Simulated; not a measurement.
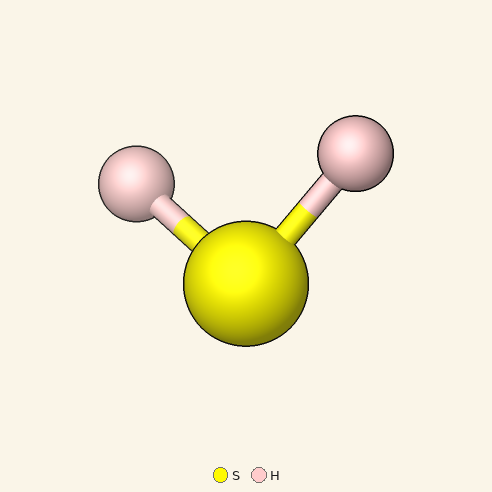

The computed structure is the end point of a PBE0-D4/def2-TZVP optimisation. No frequency run is at hand to confirm it as a minimum. Level of theory: RKS PBE0-D4/def2-TZVPPD.

Predict the main results.

The species is H₂S.
- HOMO energy (Kohn–Sham orbital): −7.56 eV
- LUMO energy (Kohn–Sham orbital): 0.03 eV
- HOMO–LUMO gap: 7.59 eV

Cost: the PBE0-D4/def2-TZVPPD run behind this (3 atoms in its input) took 0.25 s (wall time) on 2 threads of AMD EPYC 9R45. The host was shared, so the time is rough. The program was a development build.
